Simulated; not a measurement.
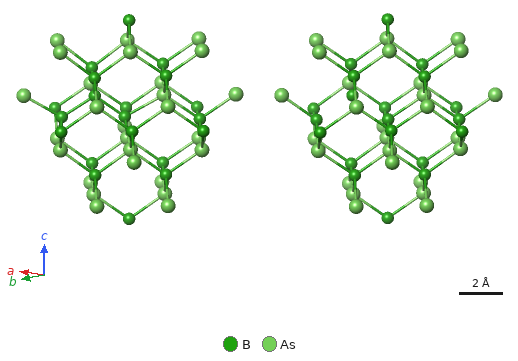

Two geometries of a defect cell of composition B₃₃As₃₁ (cell charge +2), drawn at one scale. One is the start of a relaxation, the other its converged end. Style: ball-and-stick. Shown: the atoms within 5.8 Å of the atom that moves most (axes of the cell of the calculation (origin shifted)), from a free direction.

All numbers below come from DFT, PBEsol, PAW, plane waves. Set-up: plane-wave cutoff 420 eV; k-point mesh 1 × 1 × 1; mesh shifted by (0.25, 0.25, 0.25); no spin polarisation; atoms relaxed in a fixed cell; force threshold 0.03 eV/Å; at most 80 steps.

### Which of the two is the end point?

The left one is the relaxed one. After 4 geometry steps the energy has fallen by 1.870 eV per cell of the calculation. The largest force component goes from 1.7 to 0.023 eV/Å. A B atom moves most: 0.25 Å along [1 1 1]. Largest moves by element: B 0.25 Å, As 0.11 Å. The cell stays as it was. Among the contacts that change: B–B 2.055 → 1.741 Å, B–B 2.088 → 1.866 Å, B–B 2.063 → 1.858 Å, As–B 1.993 → 2.066 Å. Bond angles that change, for instance: B–As–B 109.4° → 116.4°, As–B–As 110.2° → 103.2°, As–B–As 109.5° → 103.3°. The run took 6.3 s on 1 × NVIDIA GB300 Max-Q with 8 threads of Arm Neoverse-V2, peak memory 1.9 GiB.

Limits of the set-up: the cell is charged, on a uniform background, and energies carry no finite-size correction.
